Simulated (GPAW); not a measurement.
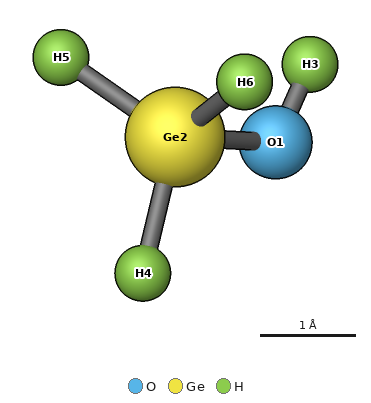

Fig. 1: The input geometry (ball-and-stick view, seen at a tilt; atoms are numbered from 1 in the order of the input). Sticks mark near contacts. Bond lengths as drawn: Ge–H 1.49 to 1.50 Å, Ge–O 1.73 Å and H–O 0.95 Å.

## GeH4O: GW calculation

The run: GW calculation of GeH4O, SMILES [OH][GeH3]. Method and program: G0W0 (PBE)/plane waves, scalar-relativistic datasets (GPAW 26.7.0).

The geometry comes from this level: GFN2-xTB.

## The input (geh4o.py)
```python
from ase.io import read
from gpaw import GPAW, PW
from gpaw.response.g0w0 import G0W0

molecule = read('geh4o.sdf')
molecule.center(vacuum=3.0)
molecule.pbc = True

calculator = GPAW(mode=PW(300, force_complex_dtype=True),
                  maxiter=100,
                  xc='PBE',
                  txt='geh4o.txt')
molecule.calc = calculator
molecule.get_potential_energy()
vacuum = calculator.get_electrostatic_potential()[0, 0, 0]
calculator.diagonalize_full_hamiltonian(nbands=290)
calculator.write('all.gpw', mode='all')

gw = G0W0('all.gpw', filename='gw', bands=(5, 8), ecut=40, ppa=True, nbands=290)
res = gw.calculate()
ks, qp, Z = res['eps'][:, 0] - vacuum, res['qp'][:, 0] - vacuum, res['Z'][:, 0]
print('Kohn-Sham (eV):', ks.round(3))
print('G0W0 (eV):', qp.round(3))
print('Z:', Z.round(3))
```

## File geh4o.sdf
```

     RDKit          3D

  6  5  0  0  0  0  0  0  0  0999 V2000
    0.4327   -1.1614    0.4151 O   0  0  0  0  0  0  0  0  0  0  0  0
   -0.2748    0.2950   -0.2073 Ge  0  0  0  0  0  4  0  0  0  0  0  0
    1.2448   -1.0931    0.9122 H   0  0  0  0  0  0  0  0  0  0  0  0
   -1.4887   -0.2152   -0.8965 H   0  0  0  0  0  0  0  0  0  0  0  0
    0.6898    0.9535   -1.1516 H   0  0  0  0  0  0  0  0  0  0  0  0
   -0.6038    1.2212    0.9281 H   0  0  0  0  0  0  0  0  0  0  0  0
  2  1  1  0
  3  1  1  0
  4  2  1  0
  5  2  1  0
  6  2  1  0
M  END
$$$$
```

Launched with:
```bash
python geh4o.py
```

## Log
```
IBZ(<points: 1, symmetries: 1>)
Occupied bands: 7
Transforming wave functions from IBZ to BZ: 0.002 seconds
Distributing wave functions and iFFT-ing to real space: 0.011 seconds
Calculating eigenvalues:
  k-points: 1
  Bands: 5-7 (inclusive)
  Seconds: 0.053 (wave-function broadcasting: 0.005 seconds)
HSE06-eigenvalue shifts:
  min: -5.473 eV
  ave: -2.646 eV
  max: 2.579 eV
Kohn-Sham (eV): [[-7.751 -6.781 -1.268]]
G0W0 (eV): [[-10.721  -9.737   0.426]]
Z: [[0.875 0.868 0.954]]
```

## Key numbers

| quantity | value |
| --- | --- |
| outcome | converged |
| hardware | 1 thread of Intel Xeon (Granite Rapids), 144 GiB of memory available, shared host |
| wall time | 2.6 min |
| peak memory | 3.2 GiB |

## Notes

Further notes kept with the run: small periodic box and low response cutoff: not the molecule's limit.
